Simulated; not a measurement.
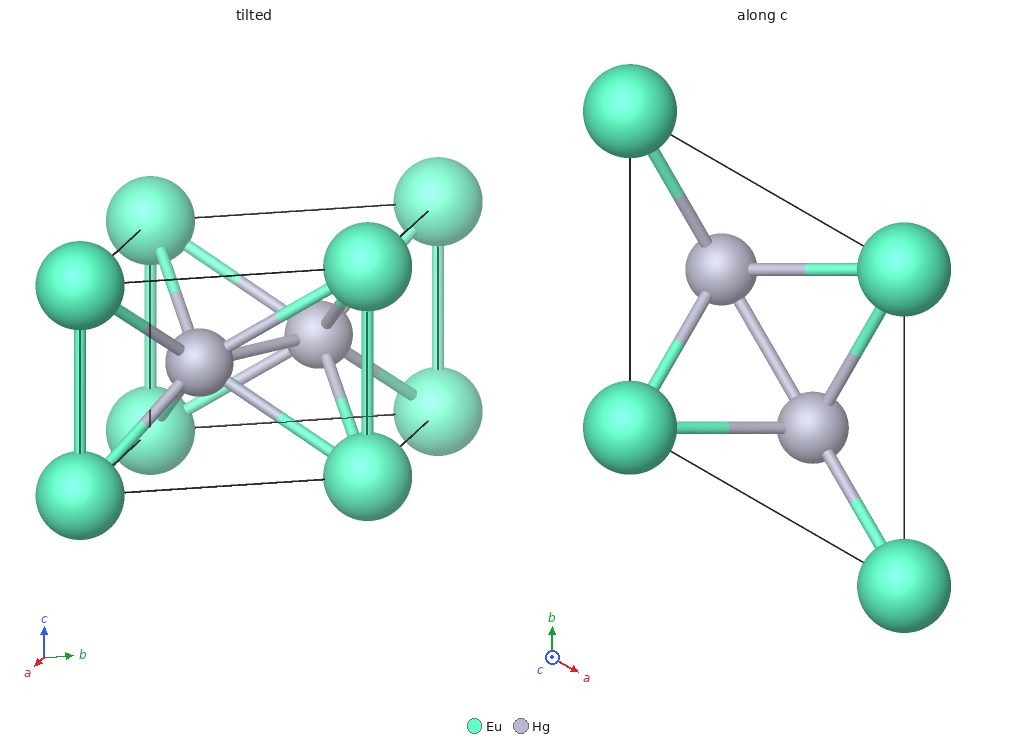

Ball-and-stick drawing of the structure, looking slightly off an axis and along the c axis. The parallelepiped is the conventional unit cell.

Size of the cell: a = 4.947 Å, b = 4.947 Å, c = 3.551 Å, α = 90.00°, β = 90.00°, γ = 120.00°.

Contacts drawn as bonds: Eu–Eu up to 3.85 Å, Eu–Hg up to 3.77 Å, Hg–Hg up to 3.20 Å (cut-off distances).

Work out the formula from the picture.

Answer. EuHg₂. The cell holds 1 Eu, 2 Hg, counting shared atoms by their share.

Give the space group.

Answer. P6/mmm (No. 191), with Eu on 1a and Hg on 2d.

What is the name of this structure type?

Answer. AlB₂ type.

In how many dimensions do the bonds extend?

Answer. The bonds build a three-dimensional framework.

Its origin is a structure type known for this compound. Earlier steps of the study may have refined or changed the cell and positions. It was set up as input for a calculation with the program.

Run time: the PBEsol elastic-constant run behind this (3 atoms in its input) was stopped at its time limit after 69 s of wall time on 4 threads (processor not recorded). The program was a development build.
